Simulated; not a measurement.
# How the atoms sit in HfTe₂

HfTe₂, orthorhombic, space group Aea2 (No. 41), with a = 7.092 Å, b = 7.028 Å and c = 7.028 Å. This is the relaxed structure, by PBEsol.

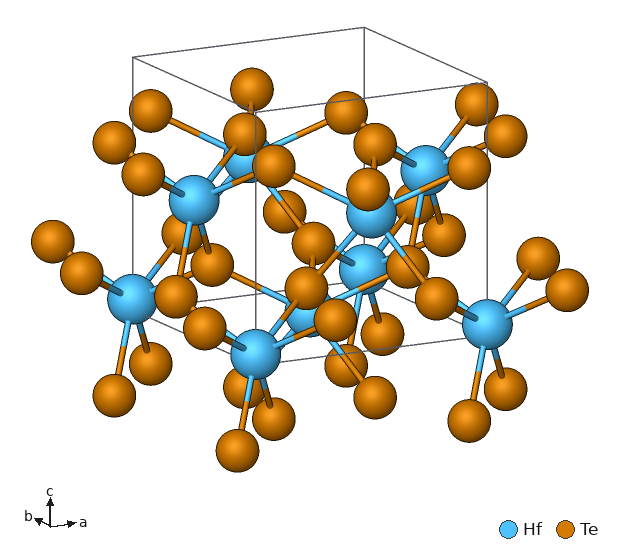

Thin lines mark the conventional cell. Atoms beyond the cell are drawn where they complete the neighbours of those inside.

## Read from the plot

1. How many Te atoms surround each Hf, and how far away?
2. And seen from Te: to which atoms is it bound?
3. Which formula do these two numbers give?

## Answers

1. Six Te, 2.83–2.93 Å away.
2. To three Hf.
3. Each Hf has 6 bonds to Te and each Te has 3 to Hf, so there are 6/3 = 2 Te for each Hf: HfTe₂.

The structure was constructed for the calculation and doesn't come from an experiment.

The run (cell relaxation, PBEsol, HfTe2, 6 atoms, k-mesh 6×8×8, cutoff 420 eV) took 2.5 min on 4 threads of Arm Neoverse V1, shared host.
